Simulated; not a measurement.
# Be on the C site in C: how the atoms around it move

Be on the C site in C, a crystal with space group Fd3̄m: charge state +1, in a supercell of 128 atoms whose total spin moment was set to 3 μB. The atoms were relaxed with PBEsol.

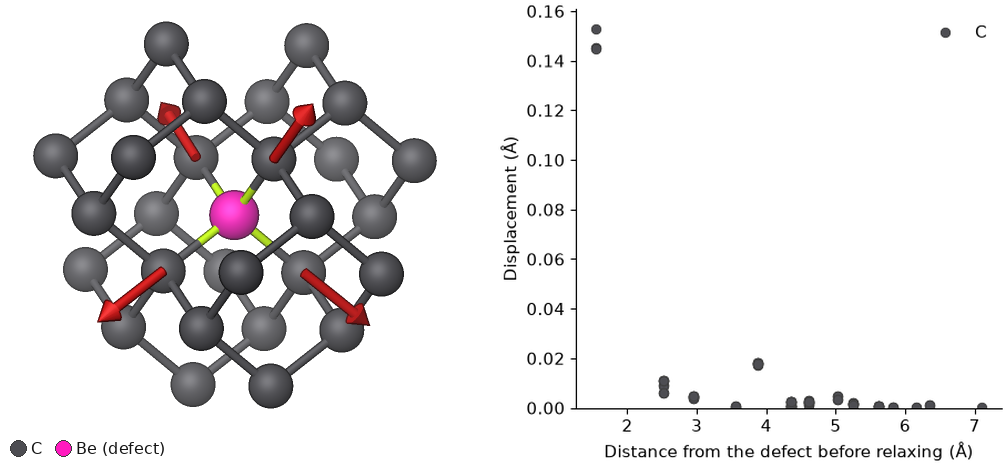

Left: the surroundings of the defect before relaxing, with arrows 10 times as long as the displacements. Right: how far each other atom moves.

The nearest neighbours of the Be atom are four C. Their distance from it grows from 1.54 to 1.69 Å on average. The largest displacement of another atom is 0.15 Å; beyond 5.0 Å, half the shortest distance between a defect and its periodic image, no atom moves by more than 0.01 Å.

Run time: 3.1 min on 4 threads of Intel Xeon Platinum 8259CL at 2.50GHz (Skylake/Cascade Lake), shared host (relaxation of atoms, PBEsol, spin-polarised, BeC127, 128 atoms, charge +1, k-mesh 1×1×1, cutoff 420 eV).
